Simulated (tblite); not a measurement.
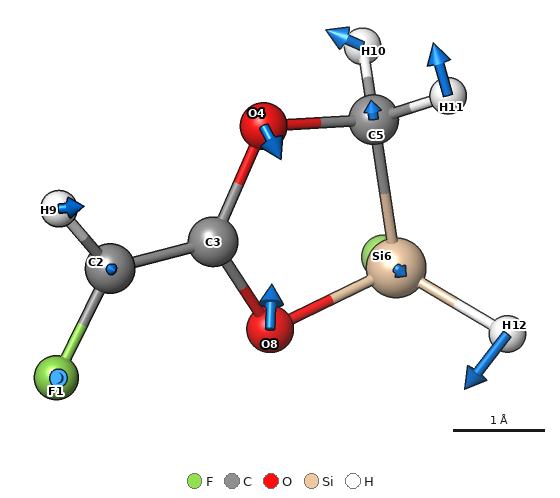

A relaxation of C3H4F2O2Si. The starting structure is drawn; blue arrows show the displacements, magnified 5 times. The two geometries are superimposed by the best rigid fit.

The picture is a ball-and-stick view, seen at a tilt.

Theory: tblite 0.8.0, GFN2-xTB geometry optimisation, gas phase. 

### Which element moves most?

Hydrogen: up to 0.16 Å, against 0.11 Å for oxygen.

### What happened in the run?

After 45 geometry steps the energy has fallen by 0.294 eV. An H atom moves most after the best rigid fit: 0.16 Å. By element the largest moves are H 0.16 Å, O 0.11 Å, F 0.10 Å, C 0.05 Å, Si 0.03 Å. Among the contacts that change: C–Si 1.850 → 1.909 Å, C–O 1.408 → 1.352 Å, H–Si 1.489 → 1.439 Å, O–Si 1.679 → 1.631 Å. Bond angles that change, for instance: C–Si–H 114.8° → 121.0°, C–O–Si 108.5° → 114.4°, C–O–C 108.9° → 113.8°. Cost: 0.38 s on 1 thread of Arm Neoverse N1, with other jobs on the host.
